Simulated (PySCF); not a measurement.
Geometry relaxation, with input and output: C2H2F2N (part 2 of 2)

The same run, continued: C2H2F2N, multiplicity 2, SMILES [N]=CC(F)F; BP86/ccECP-cc-pVDZ, UKS, dispersion D3(BJ), core potentials ccecp (PySCF 2.14.0). The atoms were displaced at random from an optimised geometry.

Geometry of the input (Å):
```
N  -1.5965  -0.4105  0.9650
C  -0.4759  0.1123  0.7679
C  0.3503  -0.2523  -0.5869
F  1.4983  -0.8684  -0.2167
F  0.7714  1.0372  -1.0501
H  -0.0012  0.8272  1.4789
H  -0.3516  -0.6810  -1.2121
```

Figures and captions count atoms from 1; PySCF's output counts them from 0.

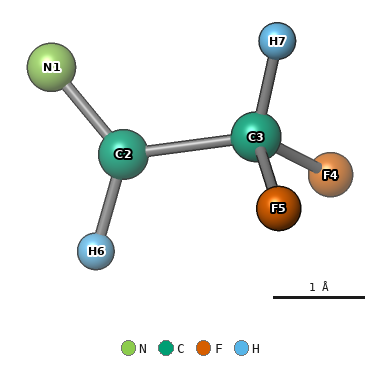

Fig. 1: The geometry at step 5 of the log (ball-and-stick view, seen at a tilt; atoms are numbered from 1 in the order of the input).

## Output, continued
```
Geometry optimization cycle 7
Cartesian coordinates (Angstrom)
 Atom        New coordinates             dX        dY        dZ
   N  -1.606905  -0.366391   0.972153   -0.002543  0.011615 -0.006351
   C  -0.464066   0.112854   0.757546    0.003351  0.000510  0.000126
   C   0.327102  -0.163752  -0.526319    0.000634  0.002098 -0.000262
   F   1.460848  -0.867602  -0.200762    0.005459  0.007819  0.002322
   F   0.715006   1.028490  -1.077886   -0.006117  0.000441 -0.006124
   H   0.059693   0.770171   1.496364    0.009414 -0.012371  0.007158
   H  -0.258346  -0.740406  -1.270158    0.002879 -0.005762  0.004450
converged SCF energy = -71.1414134214277  <S^2> = 0.75654067  2S+1 = 2.00653
--------------- UKS_Scanner gradients ---------------
         x                y                z
0 N     0.0001498445    -0.0002438089     0.0000381613
1 C     0.0003259152    -0.0000002046    -0.0000408118
2 C    -0.0012491371     0.0010144247    -0.0007053770
3 F     0.0007140437    -0.0006943425     0.0003559874
4 F     0.0000821133    -0.0004370647     0.0001976008
5 H    -0.0002466243     0.0001464997    -0.0000385207
6 H     0.0001439914     0.0001867774     0.0001918965
----------------------------------------------
cycle 7: E = -71.1414134214  dE = -2.09044e-05  norm(grad) = 0.00219315
Step    6 : Displace = 9.944e-03/1.625e-02 (rms/max) Trust = 3.000e-01 (+) Grad = 8.289e-04/1.757e-03 (rms/max) E (change) = -71.1414134214 (-2.090e-05) Quality = 1.571
Hessian Eigenvalues: 3.01504e-03 2.66057e-02 4.96406e-02 ... 4.62330e-01 5.21233e-01 8.43182e-01

Geometry optimization cycle 8
Cartesian coordinates (Angstrom)
 Atom        New coordinates             dX        dY        dZ
   N  -1.613052  -0.340355   0.961251   -0.006147  0.026037 -0.010903
   C  -0.457724   0.113197   0.758654    0.006341  0.000343  0.001108
   C   0.330117  -0.162019  -0.526282    0.003015  0.001733  0.000036
   F   1.473519  -0.851041  -0.198901    0.012671  0.016561  0.001860
   F   0.701958   1.029827  -1.088349   -0.013048  0.001337 -0.010463
   H   0.079261   0.745754   1.509295    0.019568 -0.024417  0.012931
   H  -0.251297  -0.752052  -1.262587    0.007049 -0.011645  0.007570
converged SCF energy = -71.1414435284316  <S^2> = 0.75653017  2S+1 = 2.0065195
--------------- UKS_Scanner gradients ---------------
         x                y                z
0 N     0.0003284204    -0.0000913376    -0.0000913066
1 C     0.0004060427    -0.0002015808    -0.0001905979
2 C    -0.0017200423     0.0016717418    -0.0008523476
3 F     0.0009722149    -0.0008960889     0.0005954947
4 F    -0.0000465061    -0.0005811262     0.0002472406
5 H    -0.0002097848     0.0000006937    -0.0000454715
6 H     0.0001889391     0.0000711401     0.0003424887
----------------------------------------------
cycle 8: E = -71.1414435284  dE = -3.0107e-05  norm(grad) = 0.00309096
Step    7 : Displace = 2.012e-02/3.174e-02 (rms/max) Trust = 3.000e-01 (=) Grad = 1.168e-03/2.546e-03 (rms/max) E (change) = -71.1414435284 (-3.011e-05) Quality = 1.460
Hessian Eigenvalues: 1.87508e-03 2.65766e-02 4.95831e-02 ... 4.58994e-01 5.00769e-01 8.46589e-01

Geometry optimization cycle 9
Cartesian coordinates (Angstrom)
 Atom        New coordinates             dX        dY        dZ
   N  -1.618599  -0.313957   0.952940   -0.005547  0.026398 -0.008310
   C  -0.451569   0.113098   0.760420    0.006156 -0.000098  0.001766
   C   0.334561  -0.162311  -0.525828    0.004444 -0.000292  0.000454
   F   1.486761  -0.835092  -0.200050    0.013242  0.015949 -0.001148
   F   0.689516   1.031253  -1.096599   -0.012442  0.001426 -0.008250
   H   0.098023   0.723796   1.520083    0.018762 -0.021958  0.010788
   H  -0.243679  -0.762704  -1.256606    0.007618 -0.010652  0.005981
converged SCF energy = -71.1414644273173  <S^2> = 0.75652841  2S+1 = 2.0065178
--------------- UKS_Scanner gradients ---------------
         x                y                z
0 N     0.0002629955     0.0000063469    -0.0001150029
1 C     0.0002184156    -0.0001974925    -0.0001532674
2 C    -0.0011778254     0.0012223589    -0.0005400618
3 F     0.0006622743    -0.0005817250     0.0004446723
4 F    -0.0000783376    -0.0003970928     0.0001662159
5 H    -0.0000938060    -0.0000659437    -0.0000425329
6 H     0.0001253671    -0.0000104811     0.0002489243
----------------------------------------------
cycle 9: E = -71.1414644273  dE = -2.08989e-05  norm(grad) = 0.00215051
Step    8 : Displace = 1.878e-02/2.917e-02 (rms/max) Trust = 3.000e-01 (=) Grad = 8.128e-04/1.781e-03 (rms/max) E (change) = -71.1414644273 (-2.090e-05) Quality = 1.385
Hessian Eigenvalues: 1.82984e-03 2.64178e-02 4.93094e-02 ... 4.17830e-01 4.76790e-01 8.36752e-01

Geometry optimization cycle 10
Cartesian coordinates (Angstrom)
 Atom        New coordinates             dX        dY        dZ
   N  -1.619794  -0.303028   0.951402   -0.001195  0.010929 -0.001538
   C  -0.448313   0.113005   0.761659    0.003256 -0.000093  0.001240
   C   0.337684  -0.163560  -0.525521    0.003122 -0.001250  0.000307
   F   1.492983  -0.829085  -0.202904    0.006222  0.006008 -0.002854
   F   0.685149   1.032057  -1.098939   -0.004366  0.000804 -0.002341
   H   0.106209   0.716948   1.523352    0.008185 -0.006848  0.003269
   H  -0.240263  -0.766329  -1.255044    0.003417 -0.003625  0.001563
converged SCF energy = -71.1414707360288  <S^2> = 0.75653213  2S+1 = 2.0065215
--------------- UKS_Scanner gradients ---------------
         x                y                z
0 N     0.0000802688     0.0000219477    -0.0000585706
1 C    -0.0000164218    -0.0000762012    -0.0000135127
2 C    -0.0002873746     0.0003631429    -0.0001403973
3 F     0.0001639575    -0.0001530863     0.0001348116
4 F    -0.0000421023    -0.0001123861     0.0000453075
5 H    -0.0000122232    -0.0000399239    -0.0000223887
6 H     0.0000334014    -0.0000259640     0.0000634512
----------------------------------------------
cycle 10: E = -71.141470736  dE = -6.30871e-06  norm(grad) = 0.000586337
Step    9 : Displace = 6.909e-03/1.139e-02 (rms/max) Trust = 3.000e-01 (=) Grad = 2.216e-04/4.839e-04 (rms/max) E (change) = -71.1414707360 (-6.309e-06) Quality = 1.210
Hessian Eigenvalues: 2.04438e-03 2.61010e-02 4.55767e-02 ... 4.08276e-01 4.74792e-01 8.30057e-01

Geometry optimization cycle 11
Cartesian coordinates (Angstrom)
 Atom        New coordinates             dX        dY        dZ
   N  -1.618255  -0.302697   0.952830    0.001539  0.000331  0.001427
   C  -0.446878   0.113243   0.762005    0.001435  0.000238  0.000346
   C   0.338815  -0.163988  -0.525626    0.001131 -0.000427 -0.000105
   F   1.494012  -0.829241  -0.204695    0.001029 -0.000157 -0.001791
   F   0.685875   1.032297  -1.098787    0.000726  0.000240  0.000152
   H   0.107797   0.718353   1.522742    0.001588  0.001405 -0.000610
   H  -0.240023  -0.765816  -1.255366    0.000240  0.000513 -0.000322
converged SCF energy = -71.1414713047278  <S^2> = 0.75653408  2S+1 = 2.0065234
--------------- UKS_Scanner gradients ---------------
         x                y                z
0 N     0.0000051134     0.0000115542    -0.0000254837
1 C    -0.0000649212    -0.0000148387     0.0000249228
2 C     0.0000078493     0.0000037144     0.0000055401
3 F    -0.0000136021     0.0000057983     0.0000116050
4 F    -0.0000086621    -0.0000031663     0.0000047477
5 H    -0.0000067163    -0.0000140391    -0.0000078057
6 H     0.0000009375    -0.0000116329    -0.0000055972
----------------------------------------------
cycle 11: E = -71.1414713047  dE = -5.68699e-07  norm(grad) = 8.30833e-05
Step   10 : Displace = 7.644e-04/1.203e-03 (rms/max) Trust = 3.000e-01 (=) Grad = 3.140e-05/7.111e-05 (rms/max) E (change) = -71.1414713047 (-5.687e-07) Quality = 0.924
Hessian Eigenvalues: 2.04438e-03 2.61010e-02 4.55767e-02 ... 4.08276e-01 4.74792e-01 8.30057e-01
Converged! =D

converged: True
N          -1.61825483       -0.30269738        0.95282954
C          -0.44687838        0.11324291        0.76200507
C           0.33881475       -0.16398786       -0.52562594
F           1.49401153       -0.82924117       -0.20469544
F           0.68587515        1.03229714       -1.09878699
H           0.10779698        0.71835252        1.52274247
H          -0.24002288       -0.76581619       -1.25536606

WARN: HOMO -0.26630452518121 >= LUMO -0.26630452518121

converged SCF energy = -71.1414713044472  <S^2> = 0.75653368  2S+1 = 2.006523
Final energy -71.1414713044472
```

## Trajectory as extended XYZ (Å, eV, eV/Å), 11 frames, from step=0 to step=10
```
7
Properties=species:S:1:pos:R:3:forces:R:3 step=0 energy=-1935.39690
N    -1.5965   -0.4105    0.9650   -0.1325   0.0007   0.0552
C    -0.4759    0.1123    0.7679    0.3646  -0.6422  -0.9642
C     0.3503   -0.2523   -0.5869    1.7872   4.6124   4.2750
F     1.4983   -0.8684   -0.2167   -0.4795  -0.7628  -0.6726
F     0.7714    1.0372   -1.0501   -0.6710  -1.4563  -0.2032
H    -0.0012    0.8272    1.4789    0.2165   0.0329  -0.0994
H    -0.3516   -0.6810   -1.2121   -1.0830  -1.7860  -2.3916
7
Properties=species:S:1:pos:R:3:forces:R:3 step=1 energy=-1935.81224
N    -1.6208   -0.3876    1.0222   -0.0595  -0.0842  -0.1148
C    -0.4936    0.1012    0.7725    0.6413  -0.0504  -0.4888
C     0.3455   -0.1941   -0.5233   -0.5713   1.0832  -0.0851
F     1.4662   -0.8884   -0.2333    0.1720  -0.2603   0.2198
F     0.7437    1.0283   -1.0696   -0.2166  -0.4724   0.3852
H     0.0165    0.8098    1.4677    0.0508   0.0580   0.1054
H    -0.2597   -0.7067   -1.2916   -0.0133  -0.2729  -0.0202
7
Properties=species:S:1:pos:R:3:forces:R:3 step=2 energy=-1935.83973
N    -1.5826   -0.4068    0.9484   -0.2653   0.0062   0.2343
C    -0.4587    0.1201    0.7652    0.0668  -0.0582  -0.0654
C     0.3263   -0.1754   -0.5119   -0.3358   0.2745  -0.4321
F     1.4352   -0.8954   -0.2118    0.4271  -0.1790   0.1113
F     0.7167    1.0280   -1.0534    0.1059  -0.0289  -0.0313
H     0.0421    0.8194    1.4833   -0.0597  -0.0768  -0.0070
H    -0.2755   -0.7261   -1.2728    0.0626   0.0626   0.1899
7
Properties=species:S:1:pos:R:3:forces:R:3 step=3 energy=-1935.85227
N    -1.6027   -0.3877    0.9919    0.0005  -0.0012  -0.0390
C    -0.4719    0.1064    0.7510    0.0063   0.0424   0.1354
C     0.3287   -0.1712   -0.5224   -0.2795   0.0634  -0.2245
F     1.4460   -0.8851   -0.2043    0.1909  -0.0717   0.0490
F     0.7230    1.0336   -1.0514    0.0283  -0.0562  -0.0178
H     0.0452    0.7972    1.4641   -0.0123  -0.0121   0.0471
H    -0.2623   -0.7288   -1.2818    0.0697   0.0367   0.0508
7
Properties=species:S:1:pos:R:3:forces:R:3 step=4 energy=-1935.85499
N    -1.6042   -0.3845    0.9859    0.0171   0.0184  -0.0230
C    -0.4709    0.1108    0.7575    0.0314  -0.0191  -0.0204
C     0.3273   -0.1696   -0.5255   -0.0723   0.0995  -0.0227
F     1.4526   -0.8802   -0.2066    0.0377  -0.0349   0.0313
F     0.7253    1.0283   -1.0650   -0.0247  -0.0269   0.0076
H     0.0440    0.7920    1.4816    0.0032  -0.0205   0.0040
H    -0.2622   -0.7305   -1.2796    0.0115  -0.0151   0.0237
7
Properties=species:S:1:pos:R:3:forces:R:3 step=5 energy=-1935.85591
N    -1.6044   -0.3780    0.9785    0.0029   0.0176  -0.0083
C    -0.4674    0.1123    0.7574   -0.0036  -0.0105  -0.0085
C     0.3265   -0.1658   -0.5261    0.0211   0.0003   0.0189
F     1.4554   -0.8754   -0.2031   -0.0136   0.0147  -0.0014
F     0.7211    1.0280   -1.0718   -0.0109   0.0060  -0.0039
H     0.0503    0.7825    1.4892    0.0103  -0.0136   0.0016
H    -0.2612   -0.7346   -1.2746   -0.0021  -0.0131   0.0019
7
Properties=species:S:1:pos:R:3:forces:R:3 step=6 energy=-1935.85648
N    -1.6069   -0.3664    0.9722   -0.0077   0.0125  -0.0020
C    -0.4641    0.1129    0.7575   -0.0168   0.0000   0.0021
C     0.3271   -0.1638   -0.5263    0.0642  -0.0522   0.0363
F     1.4608   -0.8676   -0.2008   -0.0367   0.0357  -0.0183
F     0.7150    1.0285   -1.0779   -0.0042   0.0225  -0.0102
H     0.0597    0.7702    1.4964    0.0127  -0.0075   0.0020
H    -0.2583   -0.7404   -1.2702   -0.0074  -0.0096  -0.0099
7
Properties=species:S:1:pos:R:3:forces:R:3 step=7 energy=-1935.85730
N    -1.6131   -0.3404    0.9613   -0.0169   0.0047   0.0047
C    -0.4577    0.1132    0.7587   -0.0209   0.0104   0.0098
C     0.3301   -0.1620   -0.5263    0.0884  -0.0860   0.0438
F     1.4735   -0.8510   -0.1989   -0.0500   0.0461  -0.0306
F     0.7020    1.0298   -1.0883    0.0024   0.0299  -0.0127
H     0.0793    0.7458    1.5093    0.0108   0.0000   0.0023
H    -0.2513   -0.7521   -1.2626   -0.0097  -0.0037  -0.0176
7
Properties=species:S:1:pos:R:3:forces:R:3 step=8 energy=-1935.85787
N    -1.6186   -0.3140    0.9529   -0.0135  -0.0003   0.0059
C    -0.4516    0.1131    0.7604   -0.0112   0.0102   0.0079
C     0.3346   -0.1623   -0.5258    0.0606  -0.0629   0.0278
F     1.4868   -0.8351   -0.2001   -0.0341   0.0299  -0.0229
F     0.6895    1.0313   -1.0966    0.0040   0.0204  -0.0085
H     0.0980    0.7238    1.5201    0.0048   0.0034   0.0022
H    -0.2437   -0.7627   -1.2566   -0.0064   0.0005  -0.0128
7
Properties=species:S:1:pos:R:3:forces:R:3 step=9 energy=-1935.85804
N    -1.6198   -0.3030    0.9514   -0.0041  -0.0011   0.0030
C    -0.4483    0.1130    0.7617    0.0008   0.0039   0.0007
C     0.3377   -0.1636   -0.5255    0.0148  -0.0187   0.0072
F     1.4930   -0.8291   -0.2029   -0.0084   0.0079  -0.0069
F     0.6851    1.0321   -1.0989    0.0022   0.0058  -0.0023
H     0.1062    0.7169    1.5234    0.0006   0.0021   0.0012
H    -0.2403   -0.7663   -1.2550   -0.0017   0.0013  -0.0033
7
Properties=species:S:1:pos:R:3:forces:R:3 step=10 energy=-1935.85805
N    -1.6183   -0.3027    0.9528   -0.0003  -0.0006   0.0013
C    -0.4469    0.1132    0.7620    0.0033   0.0008  -0.0013
C     0.3388   -0.1640   -0.5256   -0.0004  -0.0002  -0.0003
F     1.4940   -0.8292   -0.2047    0.0007  -0.0003  -0.0006
F     0.6859    1.0323   -1.0988    0.0004   0.0002  -0.0002
H     0.1078    0.7184    1.5227    0.0003   0.0007   0.0004
H    -0.2400   -0.7658   -1.2554    0.0000   0.0006   0.0003
```

## Results in brief

| quantity | value |
| --- | --- |
| outcome | converged |
| total energy | −71.141471 hartree |
| dispersion energy | −0.005673 hartree |
| basis functions | 75 |
| ⟨S²⟩ | 0.757 |
| dipole moment | 0.55 D |
| hardware | 1 thread of Arm Neoverse N1, 24 GiB of memory available, shared host |
| wall time | 14 min |
| peak memory | 0.77 GiB |
